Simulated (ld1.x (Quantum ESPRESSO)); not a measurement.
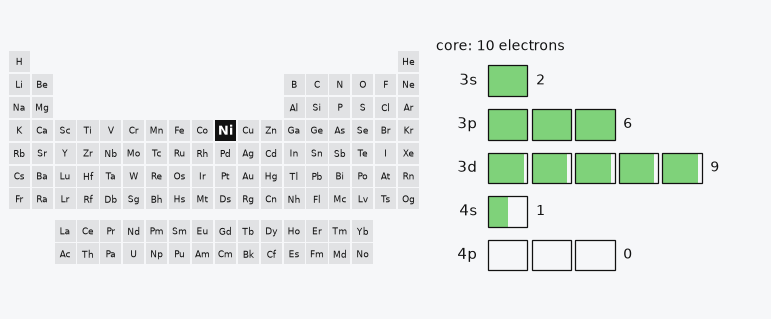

Left, the place of nickel in the periodic table; right, the valence shells of the reference configuration: a box for each of the 2l + 1 orbitals, shaded by the share of the shell that is filled, with the electron count at the right.

Run report: Ni, pseudopotential generation (part 1 of 2)

System: nickel (Ni, Z = 28), core [Ne], reference valence 3s2 3p6 3d9 4s1 4p0, valence charge 18.
Method: TM potential, PBEsol, scalar-relativistic, made with ld1.x (Quantum ESPRESSO) 7.5.

Key numbers:

- outcome: generated; the pseudo-atom misses its reference levels by up to 0.40 eV (4s, which has no pseudo-wave of its own); ld1.x warns of wrong node counts
- reference test: the pseudo-atom misses its own reference levels by up to 0.40 eV
- cutoffs needed: 160 Ry and 260 Ry (the cutoffs, on a coarse ladder, from which the occupation-weighted sum of valence levels, in a spherical-Bessel basis at the reference potential, stays within 10 and 1 mRy of its value at 400 Ry); ghost states and empty shells don't enter this sum
- ghost test: no ghost state below the valence levels in the s, p, d, f channels (spherical-Bessel basis up to 400 Ry, 20 bohr box)
- largest excitation error: -1353 meV (all-electron minus pseudo) for 3s2 3p6 3d8 4s0 4p0, out of 7 test configurations
- range over which the phases arctan(r u′/u) at the test radius agree within 0.05 rad (a looser test near the poles than one of phase shifts): s: up to about -0.2 Ry; p: up to about 3.2 Ry; d: up to about 4.4 Ry
- hardware: 1 CPU thread, shared host
- wall time: 2.3 s

Notes:

An excitation error of 1353 meV in its own tests makes this a poorly transferable potential. ld1.x warns that it found 1 node in place of 0 for 3s and 1 node in place of 0 for 3p. It picks states by counting nodes, so it can end on another state than the one meant. In the reference test the levels of these shells still match within 0.00008 Ry.

Input file:
```
 &input
   title='Ni', zed=28., rel=1, dft='PBESOL', iswitch=3,
   config='[Ar] 3d9 4s1 4p0',
   nld=3, rlderiv=1.35, eminld=-10.0, emaxld=5.0, deld=0.04
 /
 &inputp
   pseudotype=2, tm=.true., lloc=2,
   nlcc=.true., new_core_ps=.true., rcore=0.80,
   file_pseudopw='Ni.UPF', file_wfcaegen='ae.wfc', file_wfcncgen='nc.wfc', file_beta='beta', file_chi='chi'
 /
3
3S  1  0   2.00   0.00  1.15  1.15  0.0
3P  2  1   6.00   0.00  0.95  0.95  0.0
3D  3  2   9.00   0.00  1.25  1.25  0.0
 &test
   configts(1)='3s2 3p6 3d9 4s1 4p0'
 /
```

Input of the test run:
```
 &input
   title='Ni', zed=28., rel=1, dft='PBESOL', iswitch=2,
   config='[Ar] 3d9 4s1 4p0'
 /
 &test
   file_pseudo='Ni.UPF', nconf=8,
   configts(1)='3s2 3p6 3d9 4s1 4p0',
   configts(2)='3s2 3p6 3d8 4s2 4p0',
   configts(3)='3s2 3p6 3d8 4s1 4p0',
   configts(4)='3s2 3p6 3d8 4s0 4p0',
   configts(5)='3s2 3p6 3d8 4s0 4p2',
   configts(6)='3s2 3p6 3d7 4s2 4p0',
   configts(7)='3s1 3p6 3d8 4s2 4p0',
   configts(8)='3s2 3p6 3d7 4s2 4p1'
 /
```

Command:
```bash
ld1.x < Ni.in > Ni.out
```

Output:
```
     Program LD1 v.7.5
     --------------------------- All-electron run ----------------------------

     Ni
     scalar relativistic calculation

     atomic number is 28.00
     dft =PBESOL   lsd =0 sic =0 latt =0  beta=0.20 tr2=1.0E-14
     Exchange-correlation= PBESOL
                           (   1   4  10   8   0   0   0)
     mesh =1195 r(mesh) =  98.77016 a.u. xmin = -7.00 dx = 0.01250
     1 Ry =  13.60569312 eV, c = 137.03599908

     n l     nl                  e(Ry)          e(Ha)          e(eV)
     1 0     1S 1( 2.00)      -602.6422      -301.3211     -8199.3650
     2 0     2S 1( 2.00)       -71.6831       -35.8416      -975.2989
     2 1     2P 1( 6.00)       -61.6407       -30.8204      -838.6649
     3 0     3S 1( 2.00)        -7.7705        -3.8853      -105.7234
     3 1     3P 1( 6.00)        -4.8753        -2.4377       -66.3322
     3 2     3D 1( 9.00)        -0.3429        -0.1714        -4.6649
     4 0     4S 1( 1.00)        -0.3302        -0.1651        -4.4932
     4 1     4P 1( 0.00)        -0.0512        -0.0256        -0.6961

     final scf error:  5.9E-15 reached in  31 iterations

     Etot =   -3038.591457 Ry,   -1519.295729 Ha,  -41342.142892 eV

     Ekin =    3080.403773 Ry,    1540.201886 Ha,   41911.028425 eV
     Encl =   -7305.183289 Ry,   -3652.591645 Ha,  -99392.082040 eV
     Eh   =    1310.444714 Ry,     655.222357 Ha,   17829.508636 eV
     Exc  =    -124.256655 Ry,     -62.128327 Ha,   -1690.597913 eV

     normalization and overlap integrals

     s(1S/1S) =  1.000000  <r> =   0.0541  <r2> =    0.0039  r(max) =   0.0353
     s(2S/2S) =  1.000000  <r> =   0.2451  <r2> =    0.0709  r(max) =   0.2055
     s(2P/2P) =  1.000000  <r> =   0.2154  <r2> =    0.0570  r(max) =   0.1641
     s(3S/3S) =  1.000000  <r> =   0.7436  <r2> =    0.6397  r(max) =   0.6410
     s(3P/3P) =  1.000000  <r> =   0.7846  <r2> =    0.7290  r(max) =   0.6491
     s(3D/3D) =  1.000000  <r> =   1.1111  <r2> =    1.7707  r(max) =   0.6331
     s(4S/4S) =  1.000000  <r> =   2.9980  <r2> =   10.6070  r(max) =   2.3521
     s(4P/4P) =  1.000000  <r> =   5.1500  <r2> =   33.0828  r(max) =   3.5977

     ------------------------ End of All-electron run ------------------------

     --------------------- Generating NC pseudopotential ---------------------

      Generating local pot.: lloc=2, matching radius rcloc =   1.2500

      Computing core charge for nlcc:

       r > 0.80 : true rho core
      Core charge pseudized with two Bessel functions
      Integrated core pseudo-charge :   1.27

      Wfc   3S  rcut= 1.153  Using Troullier-Martins method

      Wfc   3P  rcut= 0.944  Using Troullier-Martins method

     ------------------- End of pseudopotential generation -------------------

     --------------------------- All-electron run ----------------------------

     Ni
     scalar relativistic calculation

     atomic number is 28.00
     dft =PBESOL   lsd =0 sic =0 latt =0  beta=0.20 tr2=1.0E-14
     Exchange-correlation= PBESOL
                           (   1   4  10   8   0   0   0)
     mesh =1195 r(mesh) =  98.77016 a.u. xmin = -7.00 dx = 0.01250
     1 Ry =  13.60569312 eV, c = 137.03599908

     n l     nl                  e(Ry)          e(Ha)          e(eV)
     1 0     1S 1( 2.00)      -602.6422      -301.3211     -8199.3650
     2 0     2S 1( 2.00)       -71.6831       -35.8416      -975.2989
     2 1     2P 1( 6.00)       -61.6407       -30.8204      -838.6649
     3 0     3S 1( 2.00)        -7.7705        -3.8853      -105.7234
     3 1     3P 1( 6.00)        -4.8753        -2.4377       -66.3322
     3 2     3D 1( 9.00)        -0.3429        -0.1714        -4.6649
     4 0     4S 1( 1.00)        -0.3302        -0.1651        -4.4932
     4 1     4P 1( 0.00)        -0.0512        -0.0256        -0.6961

     final scf error:  5.9E-15 reached in  31 iterations

     Etot =   -3038.591457 Ry,   -1519.295729 Ha,  -41342.142892 eV

     Ekin =    3080.403773 Ry,    1540.201886 Ha,   41911.028425 eV
     Encl =   -7305.183289 Ry,   -3652.591645 Ha,  -99392.082040 eV
     Eh   =    1310.444714 Ry,     655.222357 Ha,   17829.508636 eV
     Exc  =    -124.256655 Ry,     -62.128327 Ha,   -1690.597913 eV

     normalization and overlap integrals

     s(1S/1S) =  1.000000  <r> =   0.0541  <r2> =    0.0039  r(max) =   0.0353
     s(2S/2S) =  1.000000  <r> =   0.2451  <r2> =    0.0709  r(max) =   0.2055
     s(2P/2P) =  1.000000  <r> =   0.2154  <r2> =    0.0570  r(max) =   0.1641
     s(3S/3S) =  1.000000  <r> =   0.7436  <r2> =    0.6397  r(max) =   0.6410
     s(3P/3P) =  1.000000  <r> =   0.7846  <r2> =    0.7290  r(max) =   0.6491
     s(3D/3D) =  1.000000  <r> =   1.1111  <r2> =    1.7707  r(max) =   0.6331
     s(4S/4S) =  1.000000  <r> =   2.9980  <r2> =   10.6070  r(max) =   2.3521
     s(4P/4P) =  1.000000  <r> =   5.1500  <r2> =   33.0828  r(max) =   3.5977

     ------------------------ End of All-electron run ------------------------

     Computing logarithmic derivative in   1.34860

       Warning: n=1, l=0 expected 0 nodes, found 1
       Setting wfc to zero for this iteration
       (This warning will only be printed once per wavefunction)

       Warning: n=2, l=1 expected 0 nodes, found 1
       Setting wfc to zero for this iteration
       (This warning will only be printed once per wavefunction)

     Computing logarithmic derivative in   1.34860
     Computing the partial wave expansion
     R is outside the sphere for l=    0 j= 0.00
     R is outside the sphere for l=    1 j= 0.00
       no projector for channel:   2

     ---------------------- Testing the pseudopotential ----------------------

     Ni
     scalar relativistic calculation

     atomic number is 28.00   valence charge is 18.00
     dft =PBESOL   lsd =0 sic =0 latt =0  beta=0.20 tr2=1.0E-14
     mesh =1195 r(mesh) =  98.77016 xmin = -7.00 dx = 0.01250

     n l     nl             e AE (Ry)        e PS (Ry)    De AE-PS (Ry)
     1 0     3S   1( 2.00)       -7.77052       -7.77052       -0.00000
     2 1     3P   1( 6.00)       -4.87533       -4.87541        0.00008
     3 2     3D   1( 9.00)       -0.34286       -0.34287        0.00001
     2 0     4S   1( 1.00)       -0.33024       -0.35933        0.02909  !
     3 1     4P   1( 0.00)       -0.05116       -0.04851       -0.00265

     eps = 5.4E-15  iter = 46

     Etot =   -3038.591457 Ry,   -1519.295729 Ha,  -41342.142892 eV
     Etotps =  -338.792418 Ry,    -169.396209 Ha,   -4609.505675 eV

     Ekin =     185.885262 Ry,      92.942631 Ha,    2529.097829 eV
     Encl =    -846.739403 Ry,    -423.369701 Ha,  -11520.476467 eV
     Ehrt =     299.756897 Ry,     149.878448 Ha,    4078.400346 eV
     Ecxc =     -34.509556 Ry,     -17.254778 Ha,    -469.526426 eV
     (Ecc =      -0.619358 Ry,      -0.309679 Ha,      -8.426793 eV)
     Epseu=      56.814382 Ry,      28.407191 Ha,     772.999043 eV

     ---------------------- End of pseudopotential test ----------------------
```

Output of the test run (extracts):
```
     ---------------------- Testing the pseudopotential ----------------------

     Ni
     scalar relativistic calculation

     atomic number is 28.00   valence charge is 18.00
     dft =PBESOL   lsd =0 sic =0 latt =0  beta=0.20 tr2=1.0E-14
     mesh =1195 r(mesh) =  98.77016 xmin = -7.00 dx = 0.01250

     n l     nl             e AE (Ry)        e PS (Ry)    De AE-PS (Ry)
     1 0     3S   1( 2.00)       -7.77052       -7.77052       -0.00000
     2 1     3P   1( 6.00)       -4.87533       -4.87541        0.00008
     3 2     3D   1( 9.00)       -0.34286       -0.34287        0.00001
     2 0     4S   1( 1.00)       -0.33024       -0.35933        0.02909  !
     3 1     4P   1( 0.00)       -0.05116       -0.04851       -0.00265

     eps = 3.7E-15  iter = 36

     Etot =   -3038.591457 Ry,   -1519.295729 Ha,  -41342.142892 eV
     Etotps =  -338.792419 Ry,    -169.396209 Ha,   -4609.505681 eV

     Ekin =     185.885261 Ry,      92.942631 Ha,    2529.097822 eV
     Encl =    -846.739403 Ry,    -423.369701 Ha,  -11520.476468 eV
     Ehrt =     299.756897 Ry,     149.878448 Ha,    4078.400347 eV
     Ecxc =     -34.509556 Ry,     -17.254778 Ha,    -469.526426 eV
     (Ecc =      -0.619358 Ry,      -0.309679 Ha,      -8.426793 eV)
     Epseu=      56.814382 Ry,      28.407191 Ha,     772.999044 eV

     ---------------------- End of pseudopotential test ----------------------

     ---------------------- Testing the pseudopotential ----------------------

     Ni
     scalar relativistic calculation

     atomic number is 28.00   valence charge is 18.00
     dft =PBESOL   lsd =0 sic =0 latt =0  beta=0.20 tr2=1.0E-14
     mesh =1195 r(mesh) =  98.77016 xmin = -7.00 dx = 0.01250

     n l     nl             e AE (Ry)        e PS (Ry)    De AE-PS (Ry)
     1 0     3S   1( 2.00)       -8.14198       -8.10017       -0.04180  !
     2 1     3P   1( 6.00)       -5.23711       -5.19852       -0.03858  !
     3 2     3D   1( 8.00)       -0.65417       -0.61867       -0.03550  !
     2 0     4S   1( 2.00)       -0.41616       -0.43900        0.02285  !
     3 1     4P   1( 0.00)       -0.08762       -0.07257       -0.01505  !

     eps = 7.3E-15  iter = 28

     Etot =   -3038.473244 Ry,   -1519.236622 Ha,  -41340.534517 eV
     Etotps =  -338.715851 Ry,    -169.357926 Ha,   -4608.463928 eV
     dEtot_ae =       0.118213 Ry
     dEtot_ps =       0.076567 Ry,   Delta E=       0.041646 Ry

     Ekin =     182.341501 Ry,      91.170750 Ha,    2480.882505 eV
     Encl =    -840.760761 Ry,    -420.380381 Ha,  -11439.132904 eV
     Ehrt =     294.530826 Ry,     147.265413 Ha,    4007.296033 eV
     Ecxc =     -34.039467 Ry,     -17.019733 Ha,    -463.130541 eV
     (Ecc =      -0.619358 Ry,      -0.309679 Ha,      -8.426793 eV)
     Epseu=      59.212050 Ry,      29.606025 Ha,     805.620979 eV

     ---------------------- End of pseudopotential test ----------------------

     ---------------------- Testing the pseudopotential ----------------------

     Ni
     scalar relativistic calculation

     atomic number is 28.00   valence charge is 18.00
     dft =PBESOL   lsd =0 sic =0 latt =0  beta=0.20 tr2=1.0E-14
     mesh =1195 r(mesh) =  98.77016 xmin = -7.00 dx = 0.01250

     n l     nl             e AE (Ry)        e PS (Ry)    De AE-PS (Ry)
     1 0     3S   1( 2.00)       -8.81180       -8.81085       -0.00095
     2 1     3P   1( 6.00)       -5.90798       -5.90816        0.00018
     3 2     3D   1( 8.00)       -1.31961       -1.32005        0.00044
     2 0     4S   1( 1.00)       -0.96845       -1.03534        0.06690  !
     3 1     4P   1( 0.00)       -0.55314       -0.55716        0.00402

     eps = 5.9E-15  iter = 35

     Etot =   -3037.787020 Ry,   -1518.893510 Ha,  -41331.197968 eV
     Etotps =  -337.986183 Ry,    -168.993092 Ha,   -4598.536292 eV
     dEtot_ae =       0.804437 Ry
     dEtot_ps =       0.806235 Ry,   Delta E=      -0.001798 Ry

     Ekin =     183.066301 Ry,      91.533150 Ha,    2490.743909 eV
     Encl =    -827.791823 Ry,    -413.895911 Ha,  -11262.681512 eV
     Ehrt =     282.255308 Ry,     141.127654 Ha,    3840.279105 eV
     Ecxc =     -33.578523 Ry,     -16.789261 Ha,    -456.859076 eV
     (Ecc =      -0.619358 Ry,      -0.309679 Ha,      -8.426793 eV)
     Epseu=      58.062553 Ry,      29.031277 Ha,     789.981281 eV

     ---------------------- End of pseudopotential test ----------------------

     ---------------------- Testing the pseudopotential ----------------------

     Ni
     scalar relativistic calculation

     atomic number is 28.00   valence charge is 18.00
     dft =PBESOL   lsd =0 sic =0 latt =0  beta=0.20 tr2=1.0E-14
     mesh =1195 r(mesh) =  98.77016 xmin = -7.00 dx = 0.01250

     n l     nl             e AE (Ry)        e PS (Ry)    De AE-PS (Ry)
     1 0     3S   1( 2.00)       -9.58546       -9.64678        0.06132  !
     2 1     3P   1( 6.00)       -6.68239       -6.74099        0.05861  !
     3 2     3D   1( 8.00)       -2.08291       -2.13665        0.05374  !
     2 0     4S   1( 0.00)       -1.57641       -1.70798        0.13157  !
     3 1     4P   1( 0.00)       -1.08772       -1.13112        0.04340  !

     eps = 9.7E-15  iter = 33

     Etot =   -3036.518386 Ry,   -1518.259193 Ha,  -41313.937317 eV
     Etotps =  -336.619921 Ry,    -168.309961 Ha,   -4579.947350 eV
     dEtot_ae =       2.073071 Ry
     dEtot_ps =       2.172497 Ry,   Delta E=      -0.099426 Ry

     Ekin =     183.909945 Ry,      91.954973 Ha,    2502.222276 eV
     Encl =    -812.193911 Ry,    -406.096955 Ha,  -11050.461105 eV
     Ehrt =     268.624276 Ry,     134.312138 Ha,    3654.819458 eV
     Ecxc =     -33.075608 Ry,     -16.537804 Ha,    -450.016571 eV
     (Ecc =      -0.619358 Ry,      -0.309679 Ha,      -8.426793 eV)
     Epseu=      56.115376 Ry,      28.057688 Ha,     763.488592 eV

     ---------------------- End of pseudopotential test ----------------------
```

(Continued in part 2.)
